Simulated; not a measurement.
# 8 CH4 in a periodic box: molecular dynamics, part 2 of 3

Purpose: to see how the packed molecules move, order and perhaps react. The start is relaxed first. Runs: 300 steps of 0.75 fs under a Langevin thermostat at 1000 K; 200 steps of 0.5 fs under a Langevin thermostat at 1000 K. The molecules were packed at random to 0.529 g/cm³.

DFT LDA, plane waves, PAW, scalar-relativistic, no spin polarisation.

### 4 Run 1

300 steps of 0.75 fs under a Langevin thermostat at 1000 K, from the relaxed start.

The input, input.yaml:

```yaml
accuracy: low
crystal:
  lattice:
    - [7.387659, 0.0, 0.0]
    - [0.0, 7.387659, 0.0]
    - [0.0, 0.0, 7.387659]
  atoms:
    - { symbol: C, position: [0.44363119, 0.65117018, 0.38861129] }
    - { symbol: H, position: [0.53217354, 0.69519181, 0.4995449] }
    - { symbol: H, position: [0.36489659, 0.53238542, 0.43110331] }
    - { symbol: H, position: [0.52712426, 0.61555964, 0.27074609] }
    - { symbol: H, position: [0.35033721, 0.7616818, 0.35283883] }
    - { symbol: C, position: [0.72115327, 0.24829544, 0.25573477] }
    - { symbol: H, position: [0.69965255, 0.11120132, 0.20229359] }
    - { symbol: H, position: [0.79770077, 0.2389686, 0.38305635] }
    - { symbol: H, position: [0.58988719, 0.31364462, 0.28085919] }
    - { symbol: H, position: [0.79868887, 0.32919093, 0.15731396] }
    - { symbol: C, position: [0.35388519, 0.22717056, 0.91521374] }
    - { symbol: H, position: [0.43020944, 0.15598554, 1.02106682] }
    - { symbol: H, position: [0.33319568, 0.13522478, 0.80078027] }
    - { symbol: H, position: [0.43057194, 0.34663951, 0.87085333] }
    - { symbol: H, position: [0.22212479, 0.26950448, 0.96994806] }
    - { symbol: C, position: [0.18349465, 0.78690437, 0.92339523] }
    - { symbol: H, position: [0.32400017, 0.81663563, 0.8842392] }
    - { symbol: H, position: [0.13964477, 0.88490478, 1.0262429] }
    - { symbol: H, position: [0.17419778, 0.64920315, 0.97815276] }
    - { symbol: H, position: [0.09576055, 0.79721308, 0.80358486] }
    - { symbol: C, position: [0.89888981, 0.47207822, 0.73679482] }
    - { symbol: H, position: [0.82495459, 0.60079254, 0.74758109] }
    - { symbol: H, position: [1.01740569, 0.49054391, 0.64834802] }
    - { symbol: H, position: [0.81000605, 0.36683311, 0.67881958] }
    - { symbol: H, position: [0.9447413, 0.43009746, 0.87243116] }
    - { symbol: C, position: [0.19403356, 0.22982489, 0.3893378] }
    - { symbol: H, position: [0.2736542, 0.19796444, 0.51114957] }
    - { symbol: H, position: [0.12071848, 0.10917553, 0.34291632] }
    - { symbol: H, position: [0.28425286, 0.27629913, 0.2806663] }
    - { symbol: H, position: [0.09591547, 0.33692932, 0.42155681] }
    - { symbol: C, position: [0.93099363, 0.76141753, 0.33258826] }
    - { symbol: H, position: [1.00812884, 0.86607745, 0.40478849] }
    - { symbol: H, position: [0.84833748, 0.68519222, 0.42961605] }
    - { symbol: H, position: [1.02540566, 0.66989599, 0.26346811] }
    - { symbol: H, position: [0.84248396, 0.82631912, 0.23234052] }
    - { symbol: C, position: [0.64359287, 0.00039631, 0.65474159] }
    - { symbol: H, position: [0.55313781, 0.01369856, 0.53716597] }
    - { symbol: H, position: [0.77656805, -0.04629587, 0.60790448] }
    - { symbol: H, position: [0.5862273, -0.09801009, 0.75090713] }
    - { symbol: H, position: [0.6561048, 0.13203259, 0.72328119] }
basis:
  ecutwfc: 420.0
kpoints:
  mp_grid: { grid: [1, 1, 1] }
hamiltonian:
  xc: lda
scf:
  occupations: { method: fermi_dirac, width: 0.02 }
  lower_state_search: "off"
md:
  timestep: 0.75
  n_steps: 300
  ensemble: nvt_langevin
  temperature: 1000.0
  initial_velocities: maxwell_boltzmann
  seed: 248331
  friction: 0.02
```

Command:

```sh
> dft run input.yaml --threads 1 --pin off --max-ram 3072MiB --backend cpu --events-out ev --progress --plain --runs-dir out
```

The log of the run, shortened:

```text
Warning: md: disabling space-group detection — thermal motion breaks the input geometry's symmetry, so no spatial operation reduces the k-mesh or symmetrises the density; time reversal is kept, so that k and −k are solved as one point where they differ and the mesh holds both, and exact [...]
Warning: RAYON_NUM_THREADS=1 ignored (pool sized by the plan → 1); use --threads N
[...]
Pseudopotentials: kind: paw
Pseudopotential: C, paw, valence charge 4, recommended cutoff 420 eV (normal), C.paw
Pseudopotential: H, paw, valence charge 1, recommended cutoff 420 eV (normal), H.paw
[...]
Bands: 72, of which v1, the nominal top of the filled ones, is band 32 counted from 1 (31 counted from 0)
Symmetry: 1 space group operations
k-points: 1
[...]
SCF iter   1: F=—  HF=-2450.499760 eV  |F-HF|=—  |Δ(HF+E_count)|=         —  Δρ=8.65e-3  dr2=1.63e-1  ethr=1.77e-3  ⟨swp⟩=6.0  Hψ=343  notcnv=0  defer=18
[...]
md step     0: t =     0.00 fs  T =   975.0 K  F+E_penalty+E_count = -2450.45046023 eV  E_kin = 5.041140 eV  (7 SCF iters)
[...]
md step     1: t =     0.75 fs  T =   860.7 K  F+E_penalty+E_count = -2450.12652897 eV  E_kin = 4.450374 eV  (7 SCF iters)
[...]
SCF iter   7: F=-2449.373045 eV  HF=-2449.373045 eV  |F-HF|=2.57e-8  |Δ(HF+E_count)|=   2.66e-7  Δρ=1.71e-6  dr2=1.87e-8  ethr=6.25e-11  ⟨swp⟩=2.0  Hψ=212  notcnv=0
[...]
```

### 5 More of the same log: dynamics from the start

The log, continued, shortened:

```text
md step     2: t =     1.50 fs  T =   733.9 K  F+E_penalty+E_count = -2449.37304521 eV  E_kin = 3.794369 eV  (7 SCF iters)
[...]
md step    17: t =    12.75 fs  T =   786.3 K  F+E_penalty+E_count = -2448.72531606 eV  E_kin = 4.065666 eV  (6 SCF iters)
[...]
md step    32: t =    24.00 fs  T =   725.9 K  F+E_penalty+E_count = -2448.27835464 eV  E_kin = 3.753333 eV  (6 SCF iters)
[...]
  atom   3  H      0.04002086     0.18137378    -0.40171240
  atom   4  H     -0.89065631    -0.82507833     0.47450097
  atom   5  H      0.02570636    -0.97800165    -0.22358374
  atom   6  C     -0.92351630     1.05215046    -0.53909147
  atom   7  H     -0.32550177    -0.27716972    -0.59960451
  atom   8  H     -0.70529150    -0.06240100     1.70347540
[...]
--- MD trajectory: 300 steps, t = 0.0 → 225.0 fs ---
  final state: T = 875.1 K   F+E_penalty+E_count = -2446.64119423 eV   E_kin = 4.524771 eV
```

It took 4 min on 1 thread of Intel Xeon Platinum 8488C (Sapphire Rapids), shared host; peak memory 0.42 GiB.

### 6 What the atoms did

One step in 12; energies are changes from step 0; msd is the mean square displacement from the start, the centre of mass held:

```tsv
time (fs)	T (K)	potential energy change (meV/atom)	msd H (Å²)	msd C (Å²)
0.0	975	0.0	0.000	0.000
9.0	570	57.1	0.062	0.010
18.0	654	69.2	0.215	0.040
27.0	811	51.5	0.404	0.086
36.0	761	72.8	0.625	0.122
45.0	765	65.5	0.844	0.157
54.0	686	76.8	1.036	0.200
63.0	907	81.5	1.246	0.239
72.0	897	78.5	1.420	0.291
81.0	966	73.7	1.660	0.355
90.0	883	74.4	1.908	0.419
99.0	995	74.0	2.148	0.477
108.0	1134	87.8	2.473	0.534
117.0	1064	78.6	2.633	0.606
126.0	1027	104.9	2.729	0.673
135.0	1100	78.6	2.906	0.706
144.0	1184	84.6	2.950	0.782
153.0	1163	80.5	3.027	0.843
162.0	1000	100.6	3.326	0.876
171.0	1055	76.8	3.288	0.973
180.0	1015	93.9	3.397	1.059
189.0	1067	95.9	3.593	1.138
198.0	1038	86.0	3.730	1.267
207.0	728	101.0	3.754	1.404
216.0	868	73.6	3.869	1.480
225.0	875	95.2	3.948	1.570
```

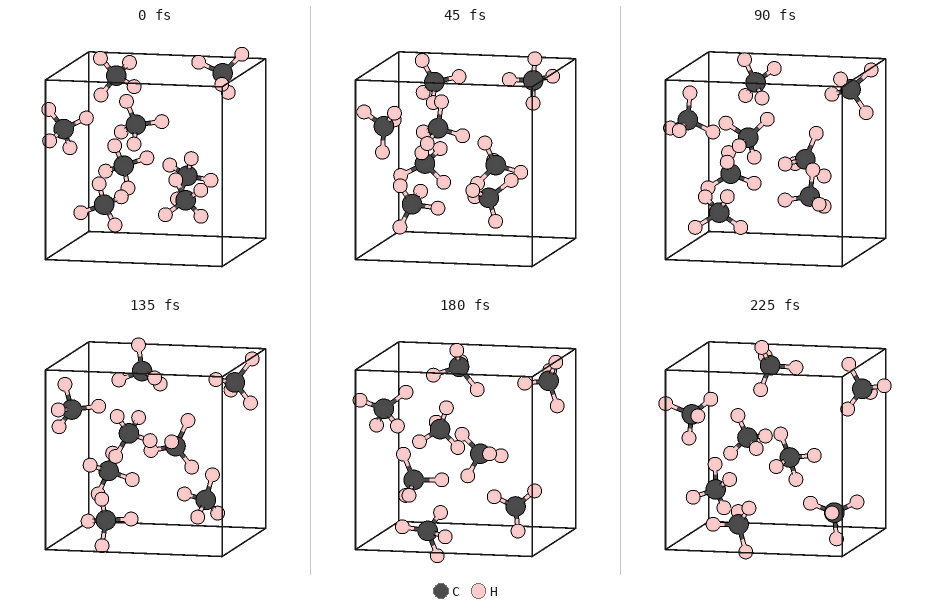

Six frames of the run, seen slightly off an axis. Each atom of the cell is drawn once. Atoms are followed across the cell's faces. Sticks are the contacts of the first frame, kept unless stretched by 40 %.

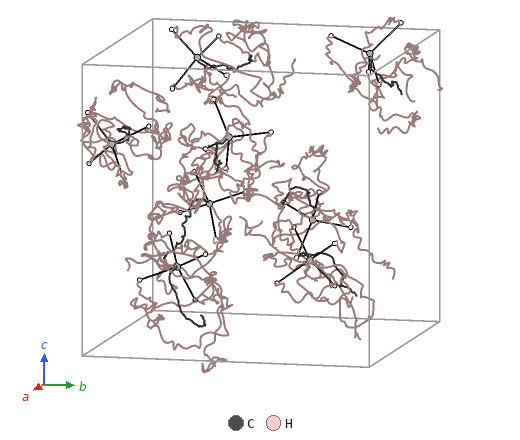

The track of every atom over the whole run, drawn from its starting place (pale balls).

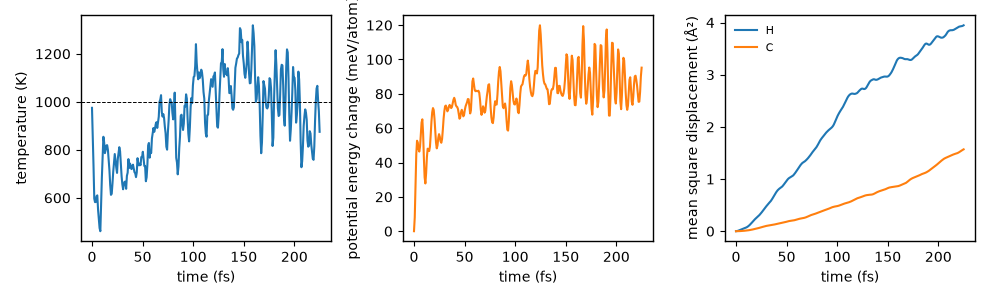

Time series of the run, each on its own scale. The dashed line is the set temperature.

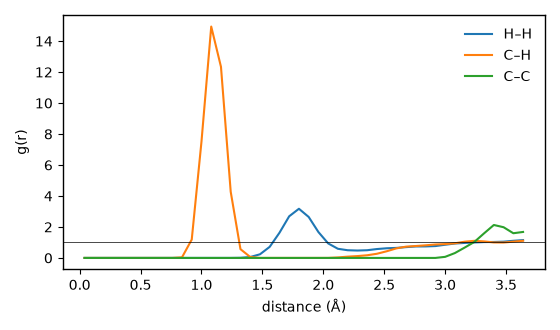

Pair distribution functions over the second half of the run, in bins of 0.08 Å, lightly smoothed, out to 3.7 Å.

First peaks of g(r) (not always the tallest), and, where a minimum follows, the mean number of second-named atoms round a first-named one up to the next minimum:

```tsv
pair	peak (Å)	height	minimum (Å)	neighbours
H–H	1.80	3.2	2.28	4.0
C–H	1.08	14.9	1.48	4.0
```

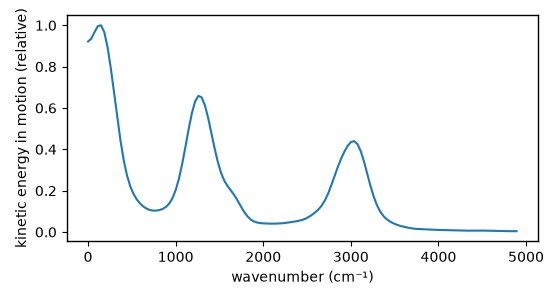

Power spectrum of the mass-weighted velocities; a run of 225 fs resolves no finer than about 300 cm⁻¹.

Maxima of the velocity power spectrum (cm⁻¹, relative height; resolution about 300 cm⁻¹): 1260 (66), 3040 (44).

### 7 Positions and forces

Positions (Å) and forces (eV/Å):

```xyz
40
Lattice="7.388 0.000 0.000 0.000 7.388 0.000 0.000 0.000 7.388" Properties=species:S:1:pos:R:3:forces:R:3 pbc="T T T" time_fs=112.5 T=867 dE=3.9737
C     2.979    4.502    3.594   -0.266    1.604    1.321
H     2.616    4.928    4.656    0.205   -1.540   -2.307
H     2.447    3.744    2.985   -0.471    0.552    0.617
H     3.961    4.088    3.726    0.914   -0.381    0.397
H     3.186    5.439    3.041   -0.326   -0.293   -0.358
C     5.572    1.859    1.254    1.528   -1.307   -1.228
H     6.524    1.548    0.567   -2.266    0.832    1.064
H     5.682    2.888    1.587   -0.137    0.525   -0.322
H     5.782    1.274    2.165   -0.509   -0.219   -0.058
H     4.553    1.633    0.783    1.344    0.229    0.521
C     2.175    2.488    6.389    1.591    3.180    0.690
H     3.232    2.728    6.663   -0.154   -1.592   -0.200
H     1.705    1.637    6.080    0.117   -3.328   -1.277
H     2.080    3.195    5.549   -0.989    0.464    0.582
H     1.640    2.581    7.324   -0.662    1.404    0.432
C     1.207    6.276    6.030   -2.286    1.386   -0.843
H     1.624    7.004    5.323   -0.444    0.625    0.191
H     2.108    5.749    6.203    0.579   -1.495    0.648
H     0.425    5.773    5.329    0.989    0.216    1.746
H     0.838    6.810    6.993    0.245   -0.940   -1.548
C     6.594    3.120    4.746    0.377    0.581   -0.429
H     5.552    2.893    4.441    0.339    0.158    0.140
H     7.306    2.900    3.863   -0.818    0.279    1.529
H     6.820    2.622    5.697    0.232   -0.834   -0.295
H     6.692    4.167    5.139   -0.198   -0.242   -0.934
C     1.661    1.161    2.480   -0.654   -3.184   -0.512
H     2.534    0.763    2.973    1.445    1.328    0.194
H     1.554    0.422    1.638    0.269    1.293   -0.425
H     1.254    2.145    2.339    0.506    0.677   -0.118
H     0.997    0.577    3.099   -1.172    0.389    0.866
C     6.712    6.196    2.432    2.625   -0.063    0.159
H     6.535    6.358    3.502    0.064    0.694    0.127
H     7.760    6.648    2.062   -2.812   -0.560    0.602
H     5.802    6.376    1.878   -0.087    0.299   -0.559
H     6.964    5.147    2.456   -0.211   -1.005   -0.345
C     3.896    0.018    5.084    1.799    4.869    6.966
H     4.907   -0.239    5.456    0.243    0.689   -0.755
H     3.615   -0.578    4.391   -1.923   -3.696   -5.284
H     3.605    1.145    5.097    0.894   -1.781   -0.610
H     3.356   -0.312    6.000    0.081    0.186   -0.386
40
Lattice="7.388 0.000 0.000 0.000 7.388 0.000 0.000 0.000 7.388" Properties=species:S:1:pos:R:3:forces:R:3 pbc="T T T" time_fs=225.0 T=875 dE=3.8093
C     3.668    4.173    3.245   -0.580    2.272   -1.766
H     3.013    4.267    2.244    1.227   -0.686    2.117
H     3.209    3.679    4.120    0.040    0.181   -0.402
H     3.947    5.265    3.418   -0.891   -0.825    0.474
H     4.685    3.856    3.021    0.026   -0.978   -0.224
C     5.419    2.463    0.705   -0.923    1.052   -0.539
H     5.981    3.033    1.482   -0.326   -0.277   -0.600
H     5.588    2.801   -0.390   -0.705   -0.062    1.704
H     4.370    2.190    1.057    0.624    1.404   -0.540
H     5.678    1.460    0.709    1.778   -2.268   -0.009
C     2.303    3.014    6.774   -1.444   -0.697    1.189
H     1.776    3.967    6.641    1.224    1.024    0.169
H     2.869    2.756    5.857   -0.814   -0.309    0.014
H     1.217    2.543    6.981    2.636   -0.460   -0.511
H     3.075    2.856    7.627   -1.780    0.766   -1.063
C     0.343    6.386    5.636    0.357   -0.455    2.309
H     0.925    5.917    4.875    0.700   -0.386   -0.681
H     0.509    5.864    6.652   -0.577    0.293   -1.405
H    -0.684    6.472    5.330   -0.611   -0.372    0.083
H     0.680    7.387    5.852    0.445    0.807   -0.209
C     7.144    3.258    4.576    2.951   -4.347    0.313
H     7.570    2.962    5.538   -0.971   -0.606    0.289
H     6.356    3.812    4.536   -5.104    3.950    0.785
H     6.861    2.484    3.856    0.734   -0.652    0.156
H     7.943    3.820    4.272    2.224    1.591   -1.737
C     1.831    0.623    1.507    2.871   -1.408    7.144
H     1.105    0.418    2.423    1.191   -0.457   -1.874
H     1.348    0.850    0.687   -2.447    1.811   -4.177
H     2.631   -0.123    1.286   -0.983   -0.448    0.285
H     2.493    1.369    2.050   -0.790    0.309   -1.144
C     5.101    6.386    1.287    1.786   -0.217   -2.440
H     4.480    7.180    1.659   -0.313    0.158    1.114
H     4.986    5.361    1.619   -0.745   -0.037    0.406
H     6.229    6.568    1.457   -1.478    0.242   -0.552
H     4.800    6.404    0.163    0.998   -0.183    1.395
C     4.741    0.342    5.040   -0.462   -2.909   -0.799
H     4.716   -0.755    5.439    0.261    1.835    0.006
H     4.364    0.129    4.002    0.457    0.935    0.480
H     5.695    0.829    5.144    0.889   -0.139   -0.467
H     4.104    0.978    5.591   -1.474    0.549    0.707
```

On run 1: Against a set 1000 K the second half averages 1033 K with a spread of 130 K (in equilibrium 40 atoms would scatter by about 129 K, over a far longer run). Over the second half H atoms stand 1.8 Å (root mean square) from where they began, and the farthest move is 3.4 Å.

### 8 Run 2

200 steps of 0.5 fs under a Langevin thermostat at 1000 K, starting from the last frame of an earlier run, with new velocities.

The input, input.yaml:

```yaml
accuracy: low
crystal:
  lattice:
    - [7.387659, 0.0, 0.0]
    - [0.0, 7.387659, 0.0]
    - [0.0, 0.0, 7.387659]
  atoms:
    - { symbol: C, position: [0.49644099, 0.56486676, 0.43930475] }
    - { symbol: H, position: [0.40777061, 0.57756508, 0.30372648] }
    - { symbol: H, position: [0.43436473, 0.49797547, 0.55773152] }
    - { symbol: H, position: [0.53429682, 0.7126731, 0.46264923] }
    - { symbol: H, position: [0.63411795, 0.52194684, 0.40894602] }
    - { symbol: C, position: [0.73352463, 0.33336262, 0.09538681] }
    - { symbol: H, position: [0.80961792, 0.41060935, 0.20055522] }
    - { symbol: H, position: [0.75636115, 0.37918673, -0.05282293] }
    - { symbol: H, position: [0.59154383, 0.29642166, 0.14305955] }
    - { symbol: H, position: [0.76853622, 0.19756775, 0.09597397] }
    - { symbol: C, position: [0.31166478, 0.40799218, 0.9168846] }
    - { symbol: H, position: [0.24040414, 0.53699273, 0.89889654] }
    - { symbol: H, position: [0.38831052, 0.37310683, 0.79283732] }
    - { symbol: H, position: [0.16472074, 0.34428185, 0.94488001] }
    - { symbol: H, position: [0.41628575, 0.38661301, 1.03244818] }
    - { symbol: C, position: [0.04638674, 0.86440514, 0.76287895] }
    - { symbol: H, position: [0.12521143, 0.80088526, 0.6599154] }
    - { symbol: H, position: [0.06884749, 0.79379214, 0.90038114] }
    - { symbol: H, position: [-0.09259105, 0.87610643, 0.72140956] }
    - { symbol: H, position: [0.09208587, 0.99986128, 0.7921158] }
    - { symbol: C, position: [0.96697928, 0.44104793, 0.61945536] }
    - { symbol: H, position: [1.02461414, 0.40087757, 0.7496646] }
    - { symbol: H, position: [0.86032994, 0.51605659, 0.61400987] }
    - { symbol: H, position: [0.9286789, 0.33618689, 0.52194473] }
    - { symbol: H, position: [1.0752039, 0.51713859, 0.57829872] }
    - { symbol: C, position: [0.2478334, 0.08429026, 0.20402481] }
    - { symbol: H, position: [0.14961171, 0.05657762, 0.32801396] }
    - { symbol: H, position: [0.18240956, 0.1150406, 0.09299676] }
    - { symbol: H, position: [0.35617508, -0.01659103, 0.17405345] }
    - { symbol: H, position: [0.33751463, 0.18526569, 0.27744758] }
    - { symbol: C, position: [0.69043291, 0.86442279, 0.17420806] }
    - { symbol: H, position: [0.60641846, 0.97185896, 0.22453095] }
    - { symbol: H, position: [0.6748863, 0.72569789, 0.21921329] }
    - { symbol: H, position: [0.84319255, 0.88903455, 0.19718627] }
    - { symbol: H, position: [0.64977292, 0.86687374, 0.02207436] }
    - { symbol: C, position: [0.64177563, 0.04632129, 0.68214492] }
    - { symbol: H, position: [0.63837189, -0.10219064, 0.73618979] }
    - { symbol: H, position: [0.59074945, 0.01739156, 0.54168204] }
    - { symbol: H, position: [0.77088975, 0.11217765, 0.6963039] }
    - { symbol: H, position: [0.55552706, 0.13239352, 0.75676226] }
basis:
  ecutwfc: 420.0
kpoints:
  mp_grid: { grid: [1, 1, 1] }
hamiltonian:
  xc: lda
scf:
  occupations: { method: fermi_dirac, width: 0.02 }
  lower_state_search: "off"
  convergence: { dr2_threshold: 0.01 }
  max_iter: 53
md:
  timestep: 0.5
  n_steps: 200
  ensemble: nvt_langevin
  temperature: 1000.0
  initial_velocities: maxwell_boltzmann
  seed: 866042
  friction: 0.01
```

Command:

```sh
> dft run input.yaml --threads 1 --pin off --max-ram 3072MiB --backend cpu --events-out ev --progress --plain --runs-dir out
```

The log of the run, shortened:

```text
Warning: md: disabling space-group detection — thermal motion breaks the input geometry's symmetry, so no spatial operation reduces the k-mesh or symmetrises the density; time reversal is kept, so that k and −k are solved as one point where they differ and the mesh holds both, and exact [...]
Warning: scf.convergence.dr2_threshold = 1e-2 eV is looser than this run's default, which is 1e-7 eV or tighter. The error in the forces grows as the threshold's square root, so leave the key out unless less accurate forces are enough
Warning: RAYON_NUM_THREADS=1 ignored (pool sized by the plan → 1); use --threads N
[...]
Pseudopotentials: kind: paw
[...]
Functional definition: SPW92
[...]
Crystal: 40 atoms, lattice volume = 403.200 Å³
Basis set: ecut = 420 eV, 7881 PW (Γ)
Bands: 72, of which v1, the nominal top of the filled ones, is band 32 counted from 1 (31 counted from 0)
Symmetry: 1 space group operations
k-points: 1
[...]
SCF iter   1: F=—  HF=-2446.699154 eV  |F-HF|=—  |Δ(HF+E_count)|=         —  Δρ=8.99e-3  dr2=1.90e-1  ethr=1.77e-3  ⟨swp⟩=6.0  Hψ=344  notcnv=0  defer=18
[...]
md step     0: t =     0.00 fs  T =   975.0 K  F+E_penalty+E_count = -2446.64119377 eV  E_kin = 5.041140 eV  (6 SCF iters)
[...]
md step     6: t =     3.00 fs  T =   905.3 K  F+E_penalty+E_count = -2446.27686964 eV  E_kin = 4.680507 eV  (2 SCF iters)
md step     7: t =     3.50 fs  T =   876.7 K  F+E_penalty+E_count = -2446.16026135 eV  E_kin = 4.532820 eV  (2 SCF iters)
```

### 9 The log goes on: dynamics from the last frame of the run before

The log, continued, shortened:

```text
md step     8: t =     4.00 fs  T =   875.3 K  F+E_penalty+E_count = -2446.10072536 eV  E_kin = 4.525711 eV  (2 SCF iters)
[...]
md step    22: t =    11.00 fs  T =  1105.0 K  F+E_penalty+E_count = -2446.93616771 eV  E_kin = 5.713344 eV  (2 SCF iters)
[...]
md step    36: t =    18.00 fs  T =   952.3 K  F+E_penalty+E_count = -2446.59725137 eV  E_kin = 4.923771 eV  (2 SCF iters)
[...]
  atom   3  H     -0.45412667    -0.08794147     0.20536446
  atom   4  H      1.74054938     0.77370210     0.61476396
  atom   5  H     -1.01680135     2.44337443    -1.50422619
  atom   6  C     -1.01943188    -0.54807520    -1.04060644
  atom   7  H      0.67059310    -0.24700156     0.46576818
  atom   8  H      0.09990187     0.56076182     1.26095113
[...]
--- MD trajectory: 200 steps, t = 0.0 → 100.0 fs ---
  final state: T = 1036.0 K   F+E_penalty+E_count = -2447.27844775 eV   E_kin = 5.356521 eV
```

It took 89 s on 1 thread of Intel Xeon Platinum 8488C (Sapphire Rapids), shared host; peak memory 0.42 GiB.

[end of part 2 of 3]
